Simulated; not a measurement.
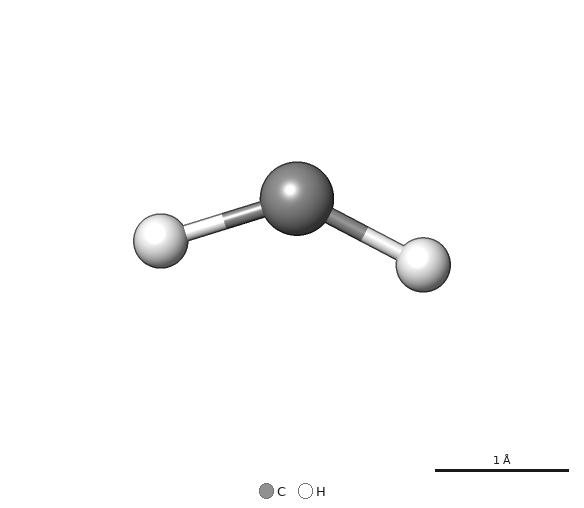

Starting geometry of the run.

Input:

```yaml
crystal:
  periodic: [false, false, false]
  atoms:
    - {symbol: C, position_ang: [0.000000, 0.000000, 0.092389]}
    - {symbol: H, position_ang: [0.000000, 0.996169, -0.322146]}
    - {symbol: H, position_ang: [-0.000000, -0.996169, -0.322146]}
basis:
  gaussian: {orbitals: def2-SVP}
magnetization: {spin_polarized: true, initial_magnetization: 2}
hamiltonian: {xc: {name: PBE}}
md: {timestep: 2 fs, n_steps: 50, ensemble: nvt_nose_hoover, temperature: 500, initial_velocities: maxwell_boltzmann, seed: 623}
```

It was started with:

```sh
dft run in.yaml --threads 2 --pin off --events-out ev --progress --plain --max-ram 32768MiB --backend cpu
```

What the program printed (its end):

```
mean field -1062.80223993 eV, -39.0572619243 hartree, gradient 2.0e-5 eV, S^2 2.004813; 1 other end points of the search recorded, 0 dependent functions left out
the calculation of the forces begins
reference -1062.80225836 eV, -39.0572626015 hartree; 5, 3 occupied and 19, 21 virtual orbitals, 274 factors
md step    50: t =   100.00 fs  T =   324.2 K  F+E_penalty+E_count = -1062.80223993 eV  E_kin = 0.041906 eV  conserved = -1062.78026757 eV  (24 SCF iters)
Total energy: -1062.80225836 eV, -39.0572626015 hartree
Atom 0 at    -0.000000    -0.002120     0.108331 Å, force    -0.000000     0.970170    -0.788737 eV/Å
Atom 1 at     0.000000     0.982517    -0.423376 Å, force     0.000000    -0.288098     0.649904 eV/Å
Atom 2 at     0.000000    -0.957254    -0.410870 Å, force     0.000000    -0.682072     0.138833 eV/Å
Dipole moment:     0.000000    -0.000729    -0.141736 e Å
```

The calculation finished and met its thresholds.

Timing: the run behind this (3 atoms in its input) needed 12 s on 2 threads of AMD EPYC 7R13. The host was shared, so the time is rough. The program was a development build.
